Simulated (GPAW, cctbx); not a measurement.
# Where the spherical-atom model fails for VO₂

VO₂ (space group P4₂/mnm, No. 136); a = 4.586 Å and c = 2.844 Å. X-ray intensities were simulated from a density by PBE in GPAW (a 550 eV cutoff and 4 × 4 × 7 k-points), with known thermal motion and noise (60,000 counts for the strongest reflection, and 0.5 % on top), and then refined in cctbx with spherical atoms, as is usual. The goodness of fit tells how far the misfit exceeds the noise, for three ranges of the data; d is the spacing of the reflecting planes.

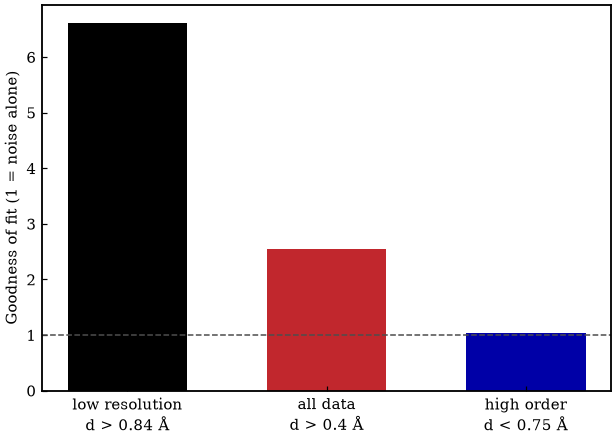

With the low-resolution data alone the goodness of fit is 6.6, with the high-order data 1.0. Electrons moved by bonding scatter mostly to low angles, and spherical atoms can't follow them there. In all three fits the displacement parameters stay within 5 % or three standard uncertainties of the true ones.

| data | unique reflections | goodness of fit | R1 (%) |
| --- | --- | --- | --- |
| low resolution | 39 | 6.61 | 0.84 |
| all data | 296 | 2.56 | 0.66 |
| high order | 243 | 1.04 | 0.56 |

Measured cost of the runs behind these results (VO2), on shared hosts:

| program | run | level | atoms | k-mesh | cutoff | hardware | runs | wall time |
| --- | --- | --- | --- | --- | --- | --- | --- | --- |
| GPAW | SCF and density | PBE, spin-polarised | 6 | 7×4×4 | 550 eV | 4 MPI ranks of Arm Neoverse N1 | 1 | 42 s |
| cctbx | simulated reflections | – | – | – | – | 1 thread of Arm Neoverse N1 | 1 | 0.44 s |
| cctbx | refinement | – | – | – | – | 1 thread of Arm Neoverse N1 | 3 | 0.54 to 0.7 s each |

Each time is that of one step. Some steps read the files of earlier runs, which need not all be listed here.
